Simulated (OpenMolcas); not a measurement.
CH₃BFNO: single-point calculation (part 1 of 3)

- system: CH₃BFNO, SMILES NC1(F)BO1
- method: CASPT2/6-31G* (OpenMolcas 26.06)

A bond length was changed on purpose from its optimised value.

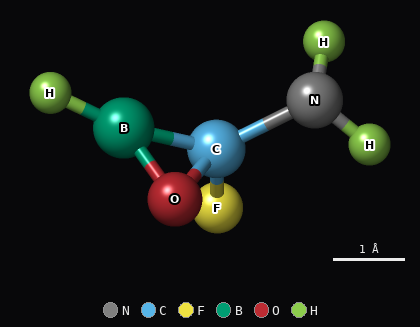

*The input geometry (ball-and-stick view, seen at a tilt).*

**Key numbers**

```csv
quantity,value
outcome,converged
total energy,−293.713337 hartree
CASSCF energy,−293.048942 hartree
basis functions,76
hardware,"1 thread of Intel Xeon @ 2.50GHz (Skylake/Cascade Lake), 176 GiB of memory available, shared host"
wall time,8.1 s
peak memory,0.43 GiB
```

**Input file**
```
&GATEWAY
BasLib=$CurrDir
Coord
8
angstrom
N       -0.503778       1.329872       0.255742
C        0.054100      -0.061200      -0.289600
F        0.122100      -0.132700      -1.658300
B        0.337600      -1.307200       0.515100
O        1.346900      -0.473000       0.255300
H       -1.512278       1.351572       0.282542
H       -0.148078       2.123072      -0.265058
H        0.177200      -2.343100       1.061900
Basis=6-31Gs
Group=NoSym
&SEWARD
&RASSCF
FileOrb=$CurrDir/step2.RasOrb
Spin=1
Nactel=4 0 0
Inactive=17
Ras2=5
OrbListing=NoCore
&CASPT2
IPEA=0.25
Imaginary=0.1
Frozen=5
```

Command:
```bash
export MOLCAS_MEM=1860
pymolcas step3.inp > step3.log
```

**What the program printed**
```
--- Start Module: gateway ---

                                              &GATEWAY

                       available to each process: 1.9 GB of memory, 1 thread

 Basis Set     1 Label: N.6-31GS
 Basis set is read from library:.
 basistype.tbl is not found

 Basis Set     2 Label: C.6-31GS
 Basis set is read from library:.
 basistype.tbl is not found

 Basis Set     3 Label: F.6-31GS
 Basis set is read from library:.
 basistype.tbl is not found

 Basis Set     4 Label: B.6-31GS
 Basis set is read from library:.
 basistype.tbl is not found

 Basis Set     5 Label: O.6-31GS
 Basis set is read from library:.
 basistype.tbl is not found

 Basis Set     6 Label: H.6-31GS
 Basis set is read from library:.
 basistype.tbl is not found

++    Symmetry information:
      ---------------------

                    Character Table for C1

                             E
                    a        1  x, y, xy, Rz, z, xz, Ry, yz, Rx, I
--

++    Basis set information:
      ----------------------

      Basis set label: N.6-31GS.........

      Electronic valence basis set:
      ------------------
      Associated Effective Charge   7.000000 au
      Associated Actual Charge      7.000000 au
      Nuclear Model: Point charge

      Shell  nPrim  nBasis  Cartesian Spherical Contaminant
         s      10       3        X
         p       4       2        X
         d       1       1                 X

      Basis set label: C.6-31GS.........

      Electronic valence basis set:
      ------------------
      Associated Effective Charge   6.000000 au
      Associated Actual Charge      6.000000 au
      Nuclear Model: Point charge

      Shell  nPrim  nBasis  Cartesian Spherical Contaminant
         s      10       3        X
         p       4       2        X
         d       1       1                 X

      Basis set label: F.6-31GS.........

      Electronic valence basis set:
      ------------------
      Associated Effective Charge   9.000000 au
      Associated Actual Charge      9.000000 au
      Nuclear Model: Point charge

      Shell  nPrim  nBasis  Cartesian Spherical Contaminant
         s      10       3        X
         p       4       2        X
         d       1       1                 X

      Basis set label: B.6-31GS.........

      Electronic valence basis set:
      ------------------
      Associated Effective Charge   5.000000 au
      Associated Actual Charge      5.000000 au
      Nuclear Model: Point charge

      Shell  nPrim  nBasis  Cartesian Spherical Contaminant
         s      10       3        X
         p       4       2        X
         d       1       1                 X

      Basis set label: O.6-31GS.........

      Electronic valence basis set:
      ------------------
      Associated Effective Charge   8.000000 au
      Associated Actual Charge      8.000000 au
      Nuclear Model: Point charge

      Shell  nPrim  nBasis  Cartesian Spherical Contaminant
         s      10       3        X
         p       4       2        X
         d       1       1                 X

      Basis set label: H.6-31GS.........

      Electronic valence basis set:
      ------------------
      Associated Effective Charge   1.000000 au
      Associated Actual Charge      1.000000 au
      Nuclear Model: Point charge

      Shell  nPrim  nBasis  Cartesian Spherical Contaminant
         s       4       2        X
--

++    Molecular structure info:
      -------------------------

                    ************************************************
                    **** Cartesian Coordinates / bohr, angstrom ****
                    ************************************************

     Center  Label                x              y              z                     x              y              z
        1      N1              -0.952002       2.513094       0.483282             -0.503778       1.329872       0.255742
        2      C2               0.102234      -0.115651      -0.547265              0.054100      -0.061200      -0.289600
        3      F3               0.230736      -0.250767      -3.133733              0.122100      -0.132700      -1.658300
        4      B4               0.637972      -2.470250       0.973398              0.337600      -1.307200       0.515100
        5      O5               2.545272      -0.893840       0.482447              1.346900      -0.473000       0.255300
        6      H6              -2.857791       2.554101       0.533927             -1.512278       1.351572       0.282542
        7      H7              -0.279827       4.012025      -0.500887             -0.148078       2.123072      -0.265058
        8      H8               0.334859      -4.427817       2.006700              0.177200      -2.343100       1.061900

                    ***************************************
                    *    InterNuclear Distances / bohr    *
                    ***************************************

               1 N1            2 C2            3 F3            4 B4            5 O5            6 H6
    1 N1       0.000000
    2 C2       3.013925        0.000000
    3 F3       4.703253        2.593181        0.000000
    4 B4       5.253755        2.853693        4.686200        0.000000
    5 O5       4.882431        2.763027        4.341357        2.522676        0.000000
    6 H6       1.906903        4.130170        5.554999        6.136578        6.409684        0.000000
    7 H7       1.914994        4.145580        5.036263        6.710868        5.745924        3.137241
    8 H8       7.221708        5.017133        6.624398        2.234202        4.438273        7.817241

               7 H7            8 H8
    7 H7       0.000000
    8 H8       8.825914        0.000000

                    *******************************************
                    *    InterNuclear Distances / angstrom    *
                    *******************************************

               1 N1            2 C2            3 F3            4 B4            5 O5            6 H6
    1 N1       0.000000
    2 C2       1.594900        0.000000
    3 F3       2.488855        1.372252        0.000000
    4 B4       2.780168        1.510109        2.479830        0.000000
    5 O5       2.583671        1.462131        2.297347        1.334943        0.000000
    6 H6       1.009089        2.185592        2.939579        3.247337        3.391858        0.000000
    7 H7       1.013371        2.193746        2.665075        3.551239        3.040612        1.660157
    8 H8       3.821563        2.654953        3.505480        1.182289        2.348633        4.136706

               7 H7            8 H8
    7 H7       0.000000
    8 H8       4.670473        0.000000

                    **************************************
                    *    Valence Bond Angles / degree    *
                    **************************************
                          Atom centers                 Phi
                      6 H6       1 N1       7 H7       110.34
                      3 F3       2 C2       4 B4       118.63
                      3 F3       2 C2       5 O5       108.25
                      4 B4       2 C2       5 O5        53.35
                      2 C2       4 B4       5 O5        61.49
                      2 C2       4 B4       8 H8       160.72
                      5 O5       4 B4       8 H8       137.74
                      2 C2       5 O5       4 B4        65.17

           ***************************************************************
           *              Valence Dihedral Angles / degree               *
           ***************************************************************
                    Atom centers                       Phi1     Phi2     Theta
           3 F3       2 C2       4 B4       5 O5        118.63    61.49    92.21
           3 F3       2 C2       4 B4       8 H8        118.63   160.72   -84.06
           5 O5       2 C2       4 B4       8 H8         53.35   160.72  -176.27
           3 F3       2 C2       5 O5       4 B4        108.25    65.17  -112.55
           2 C2       5 O5       4 B4       8 H8         65.17   137.74   178.17
--

            Nuclear Potential Energy            162.17217479 au

--- Stop Module: gateway /rc=_RC_ALL_IS_WELL_ ---

--- Start Module: seward ---

                                              &SEWARD

                       available to each process: 1.9 GB of memory, 1 thread

               SEWARD will generate:
                  Multipole Moment integrals up to order  2
                  Kinetic Energy integrals
                  Nuclear Attraction integrals (point charge)
                  One-Electron Hamiltonian integrals
                  Velocity integrals
                  Orbital angular momentum around (  0.4957  -0.1373  -0.5178 )
                  Velocity quadrupole around (  0.4957  -0.1373  -0.5178 )
                  Two-Electron Repulsion integrals

                   Integrals are discarded if absolute value <: 1.00E-14
                   Integral cutoff threshold is set to       <: 1.00E-16

            Nuclear Potential Energy            162.17217479 au

      Basis set specifications :
      Symmetry species         a
      Basis functions           76

--- Stop Module: seward /rc=_RC_ALL_IS_WELL_ ---
--- Module seward spent 3 seconds ---

--- Start Module: rasscf ---

                                              &RASSCF

                       available to each process: 1.9 GB of memory, 1 thread

      Header of the ONEINT file:
      --------------------------

      OrdInt status: non-squared

      Cartesian coordinates in angstrom:
      -----------------------------------------------------
      No.  Label        X            Y            Z
      -----------------------------------------------------
       1   N1        -0.50377800   1.32987200   0.25574200
       2   C2         0.05410000  -0.06120000  -0.28960000
       3   F3         0.12210000  -0.13270000  -1.65830000
       4   B4         0.33760000  -1.30720000   0.51510000
       5   O5         1.34690000  -0.47300000   0.25530000
       6   H6        -1.51227800   1.35157200   0.28254200
       7   H7        -0.14807800   2.12307200  -0.26505800
       8   H8         0.17720000  -2.34310000   1.06190000
      -----------------------------------------------------
      Nuclear repulsion energy =  162.17217479

++    Wave function specifications:
      -----------------------------

      Number of closed shell electrons          34
      Number of electrons in active shells       4
      Max number of holes in RAS1 space          0
      Max nr of electrons in RAS3 space          0
      Number of inactive orbitals               17
      Number of active orbitals                  5
      Number of secondary orbitals              54
      Spin quantum number                      0.0
      State symmetry                             1
--

++    Orbital specifications:
      -----------------------

      Symmetry species                           1
                                                 a
      Frozen orbitals                            0
      Inactive orbitals                         17
      Active orbitals                            5
      RAS1 orbitals                              0
      RAS2 orbitals                              5
      RAS3 orbitals                              0
      Secondary orbitals                        54
      Deleted orbitals                           0
      Number of basis functions                 76
--

++    CI expansion specifications:
      ----------------------------

      Number of CSFs                            50
      Number of spin combinations               55
      Number of determinants                   100
      Number of root(s) required                 1
      Root chosen for geometry opt.              1
      CI root used                               1

      highest root included in the CI            1
      max. size of the explicit Hamiltonian     50
--

++    Optimization specifications:
      ----------------------------

      RASSCF algorithm: Conventional
      Maximum number of macro iterations       200
      Maximum number of SX iterations          100
      Threshold for RASSCF energy            1.000E-08
      Threshold for max MO rotation          1.000E-01
      Threshold for max BLB element          1.000E-04
      Level shift parameter                  5.000E-01
      Make Quasi-Newton update
--

      The MO-coefficients are taken from the file:
      step2.RasOrb
      Title: RASSCF average (pseudo-natural) orbitals

      Total molecular charge    0.00

      ************************************************************************************************************************
      *                                            Wave function control section                                             *
      ************************************************************************************************************************

                                         RASSCF iterations: Energy and convergence statistics
                                         ----------------------------------------------------

          iter iter root      energy       change     param      element    value   shift minimum  type update hh:mm:ss
 Nr of preliminary CI iterations:   1
        1   1    5    1  -293.04894233    0.00E+00   1.43E-05   17  21 1 -4.66E-06   0.00   0.00    SX    NO    0:00:00
        2   1    4    1  -293.04894233   -2.88E-10  -9.96E-06   17  21 1 -2.87E-06   0.00   0.00    SX    NO    0:00:00
        3   1    4    1  -293.04894233   -1.11E-10  -7.85E-06   17  21 1 -1.78E-06   0.00   0.00    SX    NO    0:00:00
        4   1    3    1  -293.04894233   -5.50E-11  -6.89E-06   17  21 1 -1.14E-06   0.00   0.00    SX    NO    0:00:00
      Convergence after  4 iterations
        5   1    3    1  -293.04894233   -3.03E-11  -6.89E-06   17  21 1 -8.19E-07   0.00   0.00    SX    NO    0:00:00

      ************************************************************************************************************************
                                                      Wave function printout:
                       occupation of active orbitals, and spin coupling of open shells (u,d: Spin up or down)
      ************************************************************************************************************************
```
